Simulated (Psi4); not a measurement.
# Single-point calculation, with input and output: CH4OZn

System: CH4OZn.
Method: MP2/def2-TZVP, RHF (Psi4 1.11).

The geometry comes from this level: PBE0-D4/def2-TZVP.

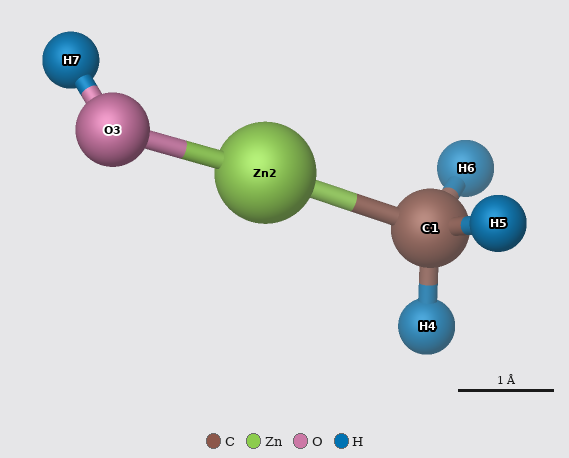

**Figure 1.** The input geometry (ball-and-stick view, seen at a tilt; atoms are numbered from 1 in the order of the input). Sticks mark near contacts.

**Input file (ch4ozn.py)**
```python
import psi4

psi4.set_memory(1600000000)
psi4.set_num_threads(1)
psi4.core.set_output_file('ch4ozn.out', False)

with open('ch4ozn.xyz') as f:
    atoms = ''.join(f.readlines()[2:])
mol = psi4.geometry('0 1\n' + atoms + 'symmetry c1')

psi4.set_options({
    'basis': 'def2-TZVP',
    'num_frozen_docc': 7,
})

e_tot = psi4.energy("mp2")
print(f'total energy {e_tot:.8f} hartree = {e_tot * 27.211386:.5f} eV')
```

**File ch4ozn.xyz**
```
7
CH4OZn
C     -0.984000     0.656300    -0.330100
Zn     0.573500    -0.400800     0.047300
O      2.028700    -1.399800     0.276400
H     -1.755800     0.047700    -0.805700
H     -0.734800     1.481900    -0.999900
H     -1.397000     1.075000     0.590000
H      2.330400    -1.528500     1.176300
```

Hardware: 1 thread of AMD EPYC (Zen 3), 32 GiB of memory available, shared host.

Launch command:
```bash
python ch4ozn.py
```

**What the program printed**
```
SCF Algorithm Type (re)set to DF.

   => Loading Basis Set <=

    Name: DEF2-TZVP
    Role: ORBITAL
    Keyword: BASIS

         ---------------------------------------------------------
                                   SCF
                              RHF Reference
                        1 Threads,   1525 MiB Core
         ---------------------------------------------------------

  ==> Geometry <==

    Molecular point group: c1
    Full point group: C1

    Geometry (in Angstrom), charge = 0, multiplicity = 1:

       Center              X                  Y                   Z               Mass
    ------------   -----------------  -----------------  -----------------  -----------------
         C           -1.564841580648     1.063284689590    -0.365992058667    12.000000000000
         ZN          -0.007341580648     0.006184689590     0.011407941333    63.929142010000
         O            1.447858419352    -0.992815310410     0.240507941333    15.994914619570
         H           -2.336641580648     0.454684689590    -0.841592058667     1.007825032230
         H           -1.315641580648     1.888884689590    -1.035792058667     1.007825032230
         H           -1.977841580648     1.481984689590     0.554107941333     1.007825032230
         H            1.749558419352    -1.121515310410     1.140407941333     1.007825032230

  Running in c1 symmetry.

  Rotational constants: A =      4.38605  B =      0.14346  C =      0.14263 [cm^-1]
  Rotational constants: A = 131490.38381  B =   4300.85273  C =   4276.04089 [MHz]
  Nuclear repulsion =  171.561528895289541

  Charge       = 0
  Multiplicity = 1
  Electrons    = 48
  Nalpha       = 24
  Nbeta        = 24

  ==> Algorithm <==

  SCF Algorithm Type is DF.
  DIIS enabled.
  MOM disabled.
  Fractional occupation disabled.
  Guess Type is SAD.
  Energy threshold   = 1.00e-08
  Density threshold  = 1.00e-08
  Integral threshold = 1.00e-12

  ==> Primary Basis <==

  Basis Set: DEF2-TZVP
    Blend: DEF2-TZVP
    Number of shells: 54
    Number of basis functions: 134
    Number of Cartesian functions: 151
    Spherical Harmonics?: true
    Max angular momentum: 3

   => Loading Basis Set <=

    Name: (DEF2-TZVP AUX)
    Role: JKFIT
    Keyword: DF_BASIS_SCF

  ==> Integral Setup <==

  DFHelper Memory: AOs need 0.070 GiB; user supplied 1.118 GiB.
  SCF_SUBTYPE=INCORE selected. In-core MEM_DF algorithm will be used.
  Using in-core AOs.

  ==> MemDFJK: Density-Fitted J/K Matrices <==

    J tasked:                   Yes
    K tasked:                   Yes
    wK tasked:                   No
    Memory [MiB]:              1144
    Algorithm:                 Core
    Schwarz Cutoff:           1E-12
    Mask sparsity (%):       3.6200
    Fitting Condition:        1E-10

   => Auxiliary Basis Set <=

  Basis Set: (DEF2-TZVP AUX)
    Blend: DEF2-UNIVERSAL-JKFIT
    Number of shells: 132
    Number of basis functions: 488
    Number of Cartesian functions: 639
    Spherical Harmonics?: true
    Max angular momentum: 6

  Minimum eigenvalue in the overlap matrix is 1.6126489067E-03.
  Reciprocal condition number of the overlap matrix is 2.3113468488E-04.
    Using symmetric orthogonalization.

  ==> Pre-Iterations <==

  SCF Guess: Superposition of Atomic Densities via on-the-fly atomic UHF (no occupation information).

   -------------------------
    Irrep   Nso     Nmo
   -------------------------
     A        134     134
   -------------------------
    Total     134     134
   -------------------------

  ==> Iterations <==

                           Total Energy        Delta E     RMS |[F,P]|

   @DF-RHF iter SAD: -1888.60022410732745   -1.88860e+03   0.00000e+00
   @DF-RHF iter   1: -1890.88826902807205   -2.28804e+00   2.70231e-02 DIIS/ADIIS
   @DF-RHF iter   2: -1849.61197736027225    4.12763e+01   6.55103e-02 DIIS/ADIIS
   @DF-RHF iter   3: -1892.79089089340687   -4.31789e+01   6.97487e-03 DIIS/ADIIS
   @DF-RHF iter   4: -1892.91179880904451   -1.20908e-01   7.96561e-04 DIIS/ADIIS
   @DF-RHF iter   5: -1892.91583596883743   -4.03716e-03   2.43971e-04 DIIS/ADIIS
   @DF-RHF iter   6: -1892.91631917729592   -4.83208e-04   1.35223e-04 DIIS/ADIIS
   @DF-RHF iter   7: -1892.91645725215653   -1.38075e-04   4.33055e-05 DIIS
   @DF-RHF iter   8: -1892.91647671219835   -1.94600e-05   7.94821e-06 DIIS
   @DF-RHF iter   9: -1892.91647772538795   -1.01319e-06   2.72471e-06 DIIS
   @DF-RHF iter  10: -1892.91647781343818   -8.80502e-08   6.41734e-07 DIIS
   @DF-RHF iter  11: -1892.91647782092400   -7.48582e-09   2.27797e-07 DIIS
   @DF-RHF iter  12: -1892.91647782161317   -6.89170e-10   5.22753e-08 DIIS
   @DF-RHF iter  13: -1892.91647782169343   -8.02629e-11   1.27138e-08 DIIS
   @DF-RHF iter  14: -1892.91647782170162   -8.18545e-12   3.76984e-09 DIIS
  Energy and wave function converged.

  ==> Post-Iterations <==

    Orbital Energies [Eh]
    ---------------------

    Doubly Occupied:

       1A   -353.315978     2A    -44.377950     3A    -38.943565
       4A    -38.943289     5A    -38.938143     6A    -20.502883
       7A    -11.199255     8A     -5.655503     9A     -3.861289
      10A     -3.860687    11A     -3.857457    12A     -1.256472
      13A     -0.920568    14A     -0.807977    15A     -0.806395
      16A     -0.806189    17A     -0.806145    18A     -0.790774
      19A     -0.598135    20A     -0.538615    21A     -0.537754
      22A     -0.470500    23A     -0.447064    24A     -0.403674

    Virtual:

      25A      0.071189    26A      0.088745    27A      0.091630
      28A      0.134149    29A      0.215624    30A      0.219838
      31A      0.224232    32A      0.277848    33A      0.283370
      34A      0.327385    35A      0.331639    36A      0.334424
      37A      0.346075    38A      0.369834    39A      0.410740
      40A      0.412620    41A      0.473519    42A      0.498132
      43A      0.519602    44A      0.624383    45A      0.662941
      46A      0.664890    47A      0.674058    48A      0.725237
      49A      0.739760    50A      0.790380    51A      0.834898
      52A      0.858093    53A      0.966636    54A      1.018610
      55A      1.036953    56A      1.154595    57A      1.157902
      58A      1.166839    59A      1.418891    60A      1.419324
      61A      1.450050    62A      1.458968    63A      1.586500
      64A      1.707364    65A      1.755857    66A      1.781640
      67A      1.813217    68A      1.814253    69A      1.825578
      70A      1.936171    71A      1.944485    72A      2.032732
      73A      2.161964    74A      2.216296    75A      2.230029
      76A      2.344235    77A      2.408992    78A      2.429136
      79A      2.446698    80A      2.462795    81A      2.601384
      82A      2.665022    83A      2.687681    84A      2.717226
      85A      2.768750    86A      2.789074    87A      2.852933
      88A      2.889907    89A      2.890815    90A      3.078258
      91A      3.118001    92A      3.172675    93A      3.257359
      94A      3.460304    95A      3.470087    96A      3.561642
      97A      3.561716    98A      3.621605    99A      3.672283
     100A      3.753158   101A      3.871445   102A      3.872458
     103A      4.074134   104A      4.208073   105A      4.591549
     106A      4.596357   107A      4.703005   108A      4.878759
     109A      5.373314   110A      5.378756   111A      5.442879
     112A      5.503453   113A      5.629292   114A      5.665123
     115A      5.755747   116A      5.776795   117A      5.909435
     118A      5.962658   119A      6.118046   120A      6.740379
     121A      6.874380   122A      6.937050   123A      6.946587
     124A      7.038777   125A      7.055368   126A      7.055371
     127A      7.066089   128A      7.069932   129A      7.133070
     130A      7.143454   131A      7.497961   132A      7.553089
     133A     23.285281   134A     44.952289

    Final Occupation by Irrep:
              A
    DOCC [    24 ]
    NA   [    24 ]
    NB   [    24 ]

  @DF-RHF Final Energy: -1892.91647782170162

   => Energetics <=

    Nuclear Repulsion Energy =            171.5615288952895412
    One-Electron Energy =               -2983.6634942795913048
    Two-Electron Energy =                 919.1854875626002013
    Total Energy =                      -1892.9164778217016192

Computation Completed

Properties will be evaluated at   0.000000,   0.000000,   0.000000 [a0]

Properties computed using the SCF density matrix

 Multipole Moments:

 ------------------------------------------------------------------------------------
     Multipole            Electronic (a.u.)      Nuclear  (a.u.)        Total (a.u.)
 ------------------------------------------------------------------------------------

 L = 1.  Multiply by 2.5417464519 to convert [e a0] to [Debye]
 Dipole X            :          3.1343120           -3.6036999           -0.4693879
 Dipole Y            :         -2.1326966            2.5072227            0.3745260
 Dipole Z            :          0.7059302           -0.2126297            0.4933004
 Magnitude           :                                                    0.7771358

 ------------------------------------------------------------------------------------

	total time  =          2 seconds =       0.03 minutes

  //>>>>>>>>>>>>>>>>>>>>>>>>>>>>>>>>>>>//
  //               DFMP2               //
  //<<<<<<<<<<<<<<<<<<<<<<<<<<<<<<<<<<<//

   => Loading Basis Set <=

    Name: (DEF2-TZVP AUX)
    Role: RIFIT
    Keyword: DF_BASIS_MP2

	 --------------------------------------------------------
	                          DF-MP2
	      2nd-Order Density-Fitted Moller-Plesset Theory
	              RMP2 Wavefunction,   1 Threads

	 --------------------------------------------------------

   => Auxiliary Basis Set <=

  Basis Set: (DEF2-TZVP AUX)
    Blend: DEF2-TZVP-RI
    Number of shells: 111
    Number of basis functions: 397
    Number of Cartesian functions: 515
    Spherical Harmonics?: true
    Max angular momentum: 5

	 --------------------------------------------------------
	                 NBF =   134, NAUX =   397
	 --------------------------------------------------------
	   CLASS    FOCC     OCC    AOCC    AVIR     VIR    FVIR
	   PAIRS       7      24      17     110     110       0
	 --------------------------------------------------------

	-----------------------------------------------------------
	 ==================> DF-MP2 Energies <====================
	-----------------------------------------------------------
	 Reference Energy          =   -1892.9164778217016192 [Eh]
	 Singles Energy            =      -0.0000000000000000 [Eh]
	 Same-Spin Energy          =      -0.3384662997095272 [Eh]
	 Opposite-Spin Energy      =      -0.7618752449951152 [Eh]
	 Correlation Energy        =      -1.1003415447046423 [Eh]
	 Total Energy              =   -1894.0168193664062528 [Eh]
	-----------------------------------------------------------
	 ================> DF-SCS-MP2 Energies <==================
	-----------------------------------------------------------
	 SCS Same-Spin Scale       =       0.3333333333333333 [-]
	 SCS Opposite-Spin Scale   =       1.2000000000000000 [-]
	 SCS Same-Spin Energy      =      -0.1128220999031757 [Eh]
	 SCS Opposite-Spin Energy  =      -0.9142502939941382 [Eh]
	 SCS Correlation Energy    =      -1.0270723938973139 [Eh]
	 SCS Total Energy          =   -1893.9435502155988615 [Eh]
	-----------------------------------------------------------

	total time  =          1 seconds =       0.02 minutes
```

**Standard output**
```
total energy -1894.01681937 hartree = -51538.82276 eV
```

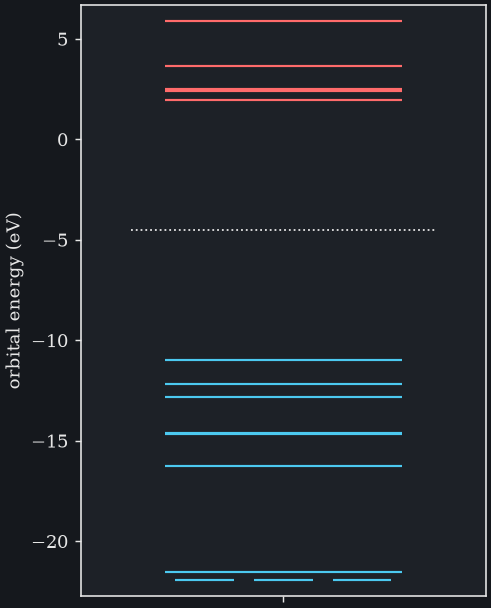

**Figure 2.** Orbital energies near the frontier (SCF reference); the dotted line parts filled from empty levels, and levels within 0.02 eV of each other stand side by side. Highest filled −10.98 eV, lowest empty 1.94 eV, 12.92 eV apart.

**Key numbers**

- outcome: converged
- total energy: −1894.016819 hartree
- SCF energy: −1892.916478 hartree
- MP2 energy: −1894.016819 hartree
- correlation energy: −1.100342 hartree
- basis functions: 134
- HOMO of the SCF reference: −10.98 eV
- LUMO of the SCF reference: 1.94 eV
- wall time: 3.9 s
- peak memory: 0.28 GiB
